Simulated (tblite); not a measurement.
## Run report: C₂H₅FGe, geometry relaxation (part 1 of 2)

System: C₂H₅FGe, SMILES F[CH]1[CH2][GeH2]1.
Method: GFN1-xTB, R-SCC (tblite 0.8.0).

The geometry: force field.

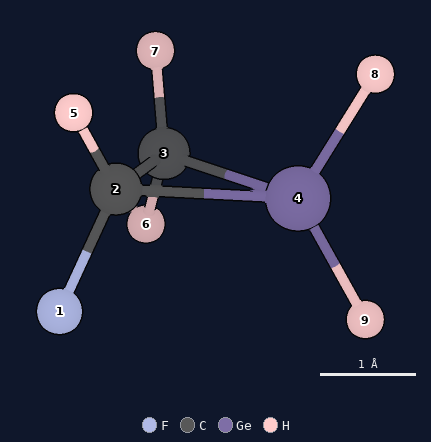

*The structure as given in the input (ball-and-stick view, seen on its broad side; atoms are numbered from 1 in the order of the input). Sticks mark near contacts.*

Bond lengths as drawn: C–C 1.44 Å, C–F 1.42 Å, C–Ge 1.88 to 1.92 Å, C–H 1.11 to 1.13 Å and Ge–H 1.54 to 1.57 Å.

Input (job.py):
```python
import json
import numpy as np
from ase.io import read
from tblite.ase import TBLite
from ase.units import Hartree
from ase.units import Debye
from ase.optimize import LBFGS
from ase.vibrations import Infrared
from ase.thermochemistry import IdealGasThermo

molecule = read("start.sdf")
start = molecule.get_positions()

molecule.calc = TBLite(method="GFN1-xTB", charge=0, accuracy=0.1, verbosity=0)
opt = LBFGS(molecule, trajectory="opt.traj", logfile="-")
done = opt.run(fmax=0.005, steps=300)
print("converged:", done, "after", opt.nsteps, "steps")
print("Final positions (angstrom):")
for a in molecule:
    print(f"{a.symbol:<2} {a.x:12.6f} {a.y:12.6f} {a.z:12.6f}")
print(f"Potential energy: {molecule.get_potential_energy() / Hartree:.6f} Eh")
print(f"Dipole: {np.linalg.norm(molecule.get_dipole_moment()) / Debye:.4f} D")
for a, q in zip(molecule, molecule.get_charges()):
    print(f"{a.symbol}{a.index + 1} {q:+.4f}")
vib = Infrared(molecule, delta=0.005, nfree=4)
vib.run()
vib.summary()
nvib = 3 * len(molecule) - 6
keep = np.sort(np.argsort(np.abs(vib.get_energies()))[-nvib:])  # drop translations and rotations, keep imaginary modes
hnu = vib.get_energies()[keep]
thermo = IdealGasThermo(vib_energies=hnu, potentialenergy=molecule.get_potential_energy(), atoms=molecule, geometry="nonlinear",
                        symmetrynumber=1, spin=0.0, ignore_imag_modes=True)
G = thermo.get_gibbs_energy(temperature=373.15, pressure=100000.0)
H, S = thermo.get_enthalpy(373.15, verbose=False), thermo.get_entropy(373.15, 100000.0, verbose=False)
json.dump(dict(energy=molecule.get_potential_energy(), forces=molecule.get_forces().tolist(), dipole=molecule.get_dipole_moment().tolist(), charges=molecule.get_charges().tolist(),
               symbols=molecule.get_chemical_symbols(), start=start.tolist(), final=molecule.positions.tolist(), success=bool(done), hnu=[[e.real, e.imag] for e in hnu], G=G, H=H, S=S, zpe=thermo.get_ZPE_correction(), intensities=vib.intensities[keep].tolist()), open("results.json", "w"))
```

File start.sdf:
```

     RDKit          3D

  9  9  0  0  0  0  0  0  0  0999 V2000
    0.6223   -0.4389   -1.9043 F   0  0  0  0  0  0  0  0  0  0  0  0
    0.0422    0.3990   -0.9168 C   0  0  2  0  0  0  0  0  0  0  0  0
    0.7351    0.3035    0.3369 C   0  0  0  0  0  0  0  0  0  0  0  0
   -0.9007   -0.6217    0.4150 Ge  0  0  0  0  0  4  0  0  0  0  0  0
   -0.3540    1.3947   -1.1995 H   0  0  0  0  0  0  0  0  0  0  0  0
    1.6442   -0.3640    0.3365 H   0  0  0  0  0  0  0  0  0  0  0  0
    0.8210    1.2469    0.9402 H   0  0  0  0  0  0  0  0  0  0  0  0
   -1.8434    0.1671    1.3953 H   0  0  0  0  0  0  0  0  0  0  0  0
   -0.6782   -2.1329    0.5797 H   0  0  0  0  0  0  0  0  0  0  0  0
  2  1  1  0
  3  2  1  0
  4  3  1  0
  4  2  1  0
  2  5  1  6
  6  3  1  0
  7  3  1  0
  8  4  1  0
  9  4  1  0
M  END
$$$$
```

Hardware: 1 thread of Arm Neoverse V1, 24 GiB of memory available, shared host.

Launch command:
```bash
python job.py
```

Output:
```
Step     Time          Energy          fmax
LBFGS:    0 17:44:53     -370.993888        4.386011
LBFGS:    1 17:44:53     -371.291166        1.369478
LBFGS:    2 17:44:53     -371.368418        0.978477
LBFGS:    3 17:44:53     -371.481114        0.610500
LBFGS:    4 17:44:53     -371.495829        0.425588
LBFGS:    5 17:44:53     -371.511404        0.261772
LBFGS:    6 17:44:53     -371.518628        0.290949
LBFGS:    7 17:44:53     -371.529070        0.285909
LBFGS:    8 17:44:53     -371.534290        0.256540
LBFGS:    9 17:44:53     -371.539789        0.217882
LBFGS:   10 17:44:53     -371.545168        0.335642
LBFGS:   11 17:44:53     -371.551869        0.359941
LBFGS:   12 17:44:53     -371.557582        0.257763
LBFGS:   13 17:44:53     -371.561312        0.201999
LBFGS:   14 17:44:53     -371.563996        0.197171
LBFGS:   15 17:44:53     -371.566140        0.191395
LBFGS:   16 17:44:53     -371.567664        0.122260
LBFGS:   17 17:44:53     -371.568865        0.100964
LBFGS:   18 17:44:53     -371.569989        0.119287
LBFGS:   19 17:44:53     -371.571021        0.109379
LBFGS:   20 17:44:53     -371.571751        0.070700
LBFGS:   21 17:44:53     -371.572202        0.053596
LBFGS:   22 17:44:53     -371.572513        0.054142
LBFGS:   23 17:44:53     -371.572769        0.053410
LBFGS:   24 17:44:53     -371.572965        0.047976
LBFGS:   25 17:44:53     -371.573085        0.030365
LBFGS:   26 17:44:53     -371.573162        0.023775
LBFGS:   27 17:44:53     -371.573218        0.023191
LBFGS:   28 17:44:53     -371.573255        0.014481
LBFGS:   29 17:44:53     -371.573271        0.010191
LBFGS:   30 17:44:53     -371.573278        0.007227
LBFGS:   31 17:44:53     -371.573283        0.007631
LBFGS:   32 17:44:53     -371.573288        0.007066
LBFGS:   33 17:44:53     -371.573292        0.006819
LBFGS:   34 17:44:53     -371.573295        0.004266
converged: True after 34 steps
Final positions (angstrom):
F      0.574351    -0.340212    -1.913527
C     -0.013114     0.343641    -0.889733
C      0.811995     0.311140     0.423440
Ge    -0.881157    -0.622413     0.534674
H     -0.334449     1.324018    -1.254542
H      1.735116    -0.263157     0.335666
H      1.002114     1.286398     0.875559
H     -1.973794     0.016357     1.308664
H     -0.832561    -2.102072     0.562800
Potential energy: -13.655067 Eh
Dipole: 1.9158 D
F1 -0.2547
C2 +0.1646
C3 -0.1554
Ge4 +0.0713
H5 +0.0428
H6 +0.0734
H7 +0.0592
H8 -0.0073
H9 +0.0061
-------------------------------------
 Mode    Frequency        Intensity
  #    meV     cm^-1   (D/Å)^2 amu^-1
-------------------------------------
  0    0.0i      0.0i     0.0000
  1    0.0i      0.0i     0.0000
  2    0.0i      0.0i     0.0000
  3    0.6       5.0      0.0104
  4    0.6       5.1      0.0193
  5    1.4      11.6      0.0400
  6   22.1     178.5      0.2132
  7   38.4     310.0      2.6516
  8   46.3     373.2      0.8979
  9   51.3     413.7      0.5788
 10   57.1     460.2      0.8267
 11   72.9     588.3      0.7235
 12   80.2     646.9      0.9597
 13   86.7     699.5      1.0241
 14   95.6     771.1      3.1144
 15  104.6     844.0      0.9984
 16  112.7     909.3      1.7325
 17  120.0     967.5      1.6382
 18  130.0    1048.6      0.5410
 19  136.9    1103.8      1.9012
 20  155.2    1251.6      0.4508
 21  165.5    1335.1      0.5679
 22  273.5    2205.9      6.6074
 23  276.3    2228.7      8.2439
 24  365.5    2947.8      0.9352
 25  368.3    2970.4      0.4420
 26  373.0    3008.3      0.2904
-------------------------------------
Zero-point energy: 1.567 eV
Static dipole moment: 1.916 D
Maximum force on atom in `equilibrium`: 0.0043 eV/Å

Enthalpy components at T = 373.15 K:
===============================
Enthalpy components at T = 373.15 K:
===============================
E_pot               -371.573 eV
E_ZPE                  1.566 eV
Cv_trans (0->T)        0.048 eV
Cv_rot (0->T)          0.048 eV
Cv_vib (0->T)          0.122 eV
-------------------------------
U                   -369.788 eV
===============================
(C_v -> C_p)           0.032 eV
-------------------------------
H                   -369.756 eV
===============================

Entropy components at T = 373.15 K and P = 100000.0 Pa:
=================================================
{"":15s}{"S":13s}     {"T*S:13s}
S_trans (1 bar)    0.0017961 eV/K        0.670 eV
S_rot              0.0011410 eV/K        0.426 eV
S_elec             0.0000000 eV/K        0.000 eV
S_vib              0.0005177 eV/K        0.193 eV
S (1 bar -> P)    -0.0000000 eV/K       -0.000 eV
-------------------------------------------------
S                  0.0034548 eV/K        1.289 eV
=================================================

Free energy components at T = 373.15 K and P = 100000.0 Pa:
=======================
    H       -369.756 eV
 -T*S         -1.289 eV
-----------------------
    G       -371.045 eV
=======================
```

Trajectory as extended XYZ (Å, eV, eV/Å), 35 frames, from step=0 to step=34:
```
9
Properties=species:S:1:pos:R:3:forces:R:3 step=0 energy=-370.99389
F     0.6223   -0.4389   -1.9043   -0.7556   1.5339   0.6947
C     0.0422    0.3990   -0.9168   -0.9601  -0.7139  -2.4635
C     0.7351    0.3035    0.3369    3.1851   0.3523   2.9947
Ge   -0.9007   -0.6217    0.4150   -2.1322  -0.8944   0.8372
H    -0.3540    1.3947   -1.1995    0.4432  -0.7025  -0.6357
H     1.6442   -0.3640    0.3365   -0.5478   1.0073   0.0032
H     0.8210    1.2469    0.9402    0.4172  -0.6726  -0.6358
H    -1.8434    0.1671    1.3953    0.5958  -0.7906  -0.7293
H    -0.6782   -2.1329    0.5797   -0.2456   0.8804  -0.0654
9
Properties=species:S:1:pos:R:3:forces:R:3 step=1 energy=-371.29117
F     0.6115   -0.4170   -1.8944   -0.3989   0.9470  -0.0466
C     0.0285    0.3888   -0.9520   -0.0960  -0.8864   1.0395
C     0.7806    0.3085    0.3797   -0.5480  -0.3348  -0.0296
Ge   -0.9312   -0.6345    0.4270   -0.3397   0.2020   0.1174
H    -0.3477    1.3847   -1.2086    0.2795  -0.3808  -0.7327
H     1.6364   -0.3496    0.3365    0.4899   0.3129   0.0992
H     0.8270    1.2373    0.9311    0.5469   0.1978   0.0082
H    -1.8349    0.1558    1.3849    0.3220  -0.6147  -0.4555
H    -0.6817   -2.1203    0.5788   -0.2558   0.5571   0.0001
9
Properties=species:S:1:pos:R:3:forces:R:3 step=2 energy=-371.36842
F     0.6040   -0.3998   -1.8936   -0.2121   0.5966  -0.2409
C     0.0250    0.3743   -0.9420   -0.2756  -0.2299   0.9103
C     0.7794    0.3044    0.3857   -0.5498  -0.3039   0.0228
Ge   -0.9407   -0.6334    0.4305   -0.1409   0.1127  -0.0018
H    -0.3426    1.3776   -1.2207    0.2944  -0.5599  -0.5339
H     1.6424   -0.3428    0.3380    0.4823   0.2505   0.1056
H     0.8359    1.2388    0.9299    0.4974   0.1633  -0.0172
H    -1.8289    0.1451    1.3766    0.1467  -0.4559  -0.2710
H    -0.6860   -2.1103    0.5786   -0.2423   0.4266   0.0261
9
Properties=species:S:1:pos:R:3:forces:R:3 step=3 energy=-371.48111
F     0.5845   -0.3508   -1.9007    0.0262  -0.0532  -0.2648
C     0.0045    0.3486   -0.9041   -0.1452   0.5196  -0.0629
C     0.7688    0.2887    0.4065   -0.1456  -0.1159   0.2703
Ge   -0.9655   -0.6319    0.4374    0.3600  -0.2041  -0.3410
H    -0.3226    1.3422   -1.2583    0.0557  -0.3481  -0.0239
H     1.6669   -0.3208    0.3441    0.1971   0.2056   0.0792
H     0.8682    1.2441    0.9249    0.3064  -0.0300  -0.1006
H    -1.8143    0.1114    1.3538   -0.4765   0.0984   0.3688
H    -0.7019   -2.0780    0.5794   -0.1781  -0.0723   0.0749
9
Properties=species:S:1:pos:R:3:forces:R:3 step=4 energy=-371.49583
F     0.5831   -0.3476   -1.9042   -0.0057  -0.0145  -0.1625
C     0.0021    0.3523   -0.9023    0.0190   0.2464  -0.1255
C     0.7660    0.2861    0.4112   -0.0288  -0.0737   0.2047
Ge   -0.9624   -0.6343    0.4333    0.1484  -0.0593  -0.1395
H    -0.3209    1.3361   -1.2614   -0.0169  -0.1218  -0.0525
H     1.6711   -0.3165    0.3456    0.1325   0.2119   0.0639
H     0.8745    1.2442    0.9233    0.2727  -0.0319  -0.0840
H    -1.8197    0.1104    1.3572   -0.3592  -0.0078   0.2281
H    -0.7054   -2.0768    0.5804   -0.1619  -0.1494   0.0675
9
Properties=species:S:1:pos:R:3:forces:R:3 step=5 energy=-371.51140
F     0.5794   -0.3399   -1.9115    0.0011  -0.0192  -0.0524
C     0.0003    0.3570   -0.9011    0.2127  -0.1141  -0.0934
C     0.7623    0.2803    0.4224    0.1069   0.0280   0.0042
Ge   -0.9591   -0.6369    0.4276   -0.1134   0.0990   0.1357
H    -0.3186    1.3259   -1.2696   -0.1188   0.2152  -0.0684
H     1.6805   -0.3043    0.3491    0.0586   0.1620   0.0387
H     0.8908    1.2438    0.9192    0.1911  -0.0140  -0.0430
H    -1.8327    0.1054    1.3637   -0.1915  -0.1458   0.0286
H    -0.7145   -2.0776    0.5833   -0.1466  -0.2110   0.0500
9
Properties=species:S:1:pos:R:3:forces:R:3 step=6 energy=-371.51863
F     0.5779   -0.3369   -1.9164    0.0155  -0.0224  -0.0043
C     0.0025    0.3583   -0.9017    0.2009  -0.1621  -0.0658
C     0.7620    0.2781    0.4278    0.1352   0.0709  -0.1016
Ge   -0.9587   -0.6369    0.4267   -0.1617   0.1100   0.2154
H    -0.3193    1.3242   -1.2746   -0.1134   0.2400  -0.0351
H     1.6862   -0.2959    0.3515    0.0482   0.1037   0.0270
H     0.9019    1.2435    0.9165    0.1407   0.0127  -0.0201
H    -1.8425    0.1008    1.3676   -0.1168  -0.1924  -0.0520
H    -0.7214   -2.0814    0.5855   -0.1485  -0.1604   0.0365
9
Properties=species:S:1:pos:R:3:forces:R:3 step=7 energy=-371.52907
F     0.5764   -0.3332   -1.9250    0.0412  -0.0260   0.0619
C     0.0092    0.3594   -0.9038    0.0597  -0.1152  -0.0159
C     0.7639    0.2761    0.4339    0.1296   0.1252  -0.2220
Ge   -0.9604   -0.6355    0.4292   -0.0927   0.0760   0.2242
H    -0.3225    1.3248   -1.2826   -0.0475   0.1323   0.0572
H     1.6971   -0.2803    0.3562    0.0477  -0.0151   0.0042
H     0.9232    1.2434    0.9116    0.0481   0.0549   0.0039
H    -1.8619    0.0893    1.3735   -0.0331  -0.2159  -0.1268
H    -0.7365   -2.0903    0.5900   -0.1530  -0.0161   0.0134
9
Properties=species:S:1:pos:R:3:forces:R:3 step=8 energy=-371.53429
F     0.5767   -0.3326   -1.9285    0.0460  -0.0216   0.0776
C     0.0131    0.3593   -0.9056   -0.0595  -0.0478   0.0118
C     0.7671    0.2774    0.4331    0.0926   0.1187  -0.2077
Ge   -0.9619   -0.6339    0.4338    0.0426   0.0405   0.1415
H    -0.3249    1.3271   -1.2851    0.0064   0.0220   0.1009
H     1.7035   -0.2729    0.3585    0.0457  -0.0686  -0.0129
H     0.9346    1.2443    0.9092    0.0048   0.0717   0.0005
H    -1.8729    0.0803    1.3749   -0.0288  -0.1846  -0.1148
H    -0.7468   -2.0953    0.5926   -0.1499   0.0695   0.0030
9
Properties=species:S:1:pos:R:3:forces:R:3 step=9 energy=-371.53979
F     0.5783   -0.3330   -1.9303    0.0389  -0.0139   0.0699
C     0.0157    0.3586   -0.9074   -0.1654   0.0234   0.0272
C     0.7724    0.2814    0.4280    0.0498   0.0796  -0.1052
Ge   -0.9618   -0.6314    0.4411    0.2168   0.0008   0.0218
H    -0.3272    1.3299   -1.2849    0.0534  -0.0824   0.1190
H     1.7104   -0.2673    0.3605    0.0263  -0.0959  -0.0368
H     0.9457    1.2467    0.9066   -0.0290   0.0761  -0.0212
H    -1.8848    0.0678    1.3742   -0.0556  -0.1195  -0.0678
H    -0.7601   -2.0991    0.5952   -0.1352   0.1319  -0.0069
9
Properties=species:S:1:pos:R:3:forces:R:3 step=10 energy=-371.54517
F     0.5805   -0.3336   -1.9303    0.0226  -0.0063   0.0434
C     0.0152    0.3575   -0.9090   -0.1993   0.0605   0.0300
C     0.7789    0.2869    0.4211    0.0199   0.0272   0.0352
Ge   -0.9577   -0.6286    0.4489    0.3311  -0.0209  -0.0512
H    -0.3287    1.3319   -1.2824    0.0712  -0.1284   0.1023
H     1.7173   -0.2639    0.3615   -0.0077  -0.0932  -0.0633
H     0.9554    1.2504    0.9038   -0.0484   0.0700  -0.0497
H    -1.8969    0.0533    1.3719   -0.0818  -0.0534  -0.0282
H    -0.7755   -2.1002    0.5975   -0.1076   0.1444  -0.0184
9
Properties=species:S:1:pos:R:3:forces:R:3 step=11 energy=-371.55187
F     0.5835   -0.3340   -1.9291   -0.0031   0.0010   0.0006
C     0.0114    0.3558   -0.9102   -0.1487   0.0647   0.0291
C     0.7883    0.2947    0.4128   -0.0087  -0.0350   0.1890
Ge   -0.9466   -0.6249    0.4591    0.3564  -0.0222  -0.0451
H    -0.3294    1.3327   -1.2775    0.0605  -0.1160   0.0532
H     1.7257   -0.2613    0.3614   -0.0532  -0.0686  -0.0938
H     0.9670    1.2567    0.8991   -0.0581   0.0591  -0.0785
H    -1.9138    0.0328    1.3674   -0.0857   0.0105  -0.0170
H    -0.7976   -2.0988    0.5999   -0.0596   0.1065  -0.0377
9
Properties=species:S:1:pos:R:3:forces:R:3 step=12 energy=-371.55758
F     0.5859   -0.3337   -1.9274   -0.0255   0.0039  -0.0330
C     0.0055    0.3539   -0.9103   -0.0250   0.0350   0.0273
C     0.7968    0.3012    0.4085   -0.0286  -0.0689   0.2467
Ge   -0.9307   -0.6214    0.4689    0.2462  -0.0092   0.0549
H    -0.3288    1.3319   -1.2723    0.0255  -0.0470  -0.0026
H     1.7320   -0.2606    0.3592   -0.0791  -0.0353  -0.1071
H     0.9760    1.2639    0.8935   -0.0491   0.0495  -0.0851
H    -1.9296    0.0136    1.3616   -0.0552   0.0455  -0.0438
H    -0.8187   -2.0951    0.6012   -0.0093   0.0266  -0.0574
9
Properties=species:S:1:pos:R:3:forces:R:3 step=13 energy=-371.56131
F     0.5867   -0.3332   -1.9261   -0.0333   0.0040  -0.0400
C     0.0010    0.3526   -0.9092    0.0782  -0.0016   0.0282
C     0.8014    0.3041    0.4098   -0.0289  -0.0595   0.1909
Ge   -0.9166   -0.6193    0.4765    0.0862  -0.0007   0.1544
H    -0.3277    1.3304   -1.2688   -0.0057   0.0223  -0.0351
H     1.7337   -0.2620    0.3554   -0.0703  -0.0082  -0.0933
H     0.9791    1.2695    0.8888   -0.0235   0.0421  -0.0675
H    -1.9383    0.0030    1.3561   -0.0244   0.0558  -0.0703
H    -0.8308   -2.0913    0.6005    0.0218  -0.0542  -0.0672
9
Properties=species:S:1:pos:R:3:forces:R:3 step=14 energy=-371.56400
F     0.5865   -0.3330   -1.9255   -0.0290   0.0065  -0.0243
C    -0.0008    0.3519   -0.9076    0.1074  -0.0286   0.0365
C     0.8029    0.3044    0.4145   -0.0107  -0.0231   0.0822
Ge   -0.9063   -0.6185    0.4835   -0.0421  -0.0026   0.1926
H    -0.3266    1.3295   -1.2670   -0.0166   0.0536  -0.0402
H     1.7323   -0.2643    0.3508   -0.0394   0.0084  -0.0622
H     0.9787    1.2736    0.8850    0.0075   0.0339  -0.0391
H    -1.9423   -0.0006    1.3511   -0.0119   0.0569  -0.0778
H    -0.8359   -2.0893    0.5982    0.0348  -0.1051  -0.0677
9
Properties=species:S:1:pos:R:3:forces:R:3 step=15 energy=-371.56614
F     0.5858   -0.3329   -1.9258   -0.0188   0.0113   0.0070
C    -0.0004    0.3515   -0.9055    0.0637  -0.0390   0.0464
C     0.8032    0.3039    0.4200    0.0122   0.0201  -0.0290
Ge   -0.8991   -0.6184    0.4917   -0.1030  -0.0160   0.1605
H    -0.3260    1.3294   -1.2664   -0.0074   0.0398  -0.0221
H     1.7301   -0.2661    0.3461   -0.0011   0.0145  -0.0248
H     0.9778    1.2771    0.8816    0.0345   0.0231  -0.0100
H    -1.9450   -0.0009    1.3463   -0.0177   0.0589  -0.0656
H    -0.8381   -2.0898    0.5949    0.0376  -0.1128  -0.0625
9
Properties=species:S:1:pos:R:3:forces:R:3 step=16 energy=-371.56766
F     0.5851   -0.3328   -1.9261   -0.0101   0.0133   0.0370
C     0.0008    0.3511   -0.9033   -0.0135  -0.0311   0.0456
C     0.8038    0.3039    0.4236    0.0199   0.0424  -0.0887
Ge   -0.8954   -0.6187    0.5001   -0.0822  -0.0318   0.0847
H    -0.3256    1.3298   -1.2663    0.0093   0.0001   0.0061
H     1.7289   -0.2668    0.3424    0.0265   0.0137   0.0034
H     0.9784    1.2799    0.8788    0.0493   0.0118   0.0083
H    -1.9482   -0.0001    1.3421   -0.0349   0.0647  -0.0417
H    -0.8393   -2.0926    0.5916    0.0357  -0.0831  -0.0549
```

Time and hardware: the tblite run behind this (9 atoms in its input) took 1.7 s of wall time on one thread of Arm Neoverse V1. The machine was shared with other jobs.
